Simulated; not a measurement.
# How the atoms of ZrSeS vibrate

A single layer of ZrSeS with a hexagonal cell, 3.0 Å from its lowest to its highest nuclei, with a = 3.685 Å in the plane. The arrows show how the atoms move in one of the vibrations at the zone centre; half a period later all arrows turn round. Modes computed with PBEsol by linear response.

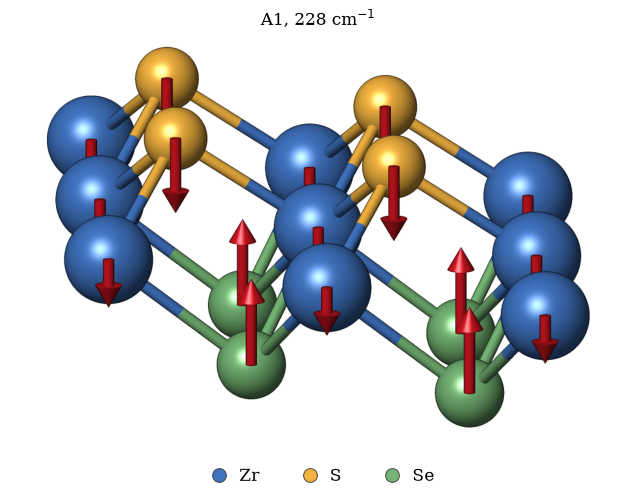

The A1 mode at 228 cm⁻¹: Se has 60 % of the kinetic energy. It is seen in Raman scattering.

Measured cost: 13 min on 4 threads of Arm Neoverse V1, shared host (DFPT phonons and Raman tensors, PBEsol, ZrSeS, 3 atoms, k-mesh 12×12×1, cutoff 420 eV).
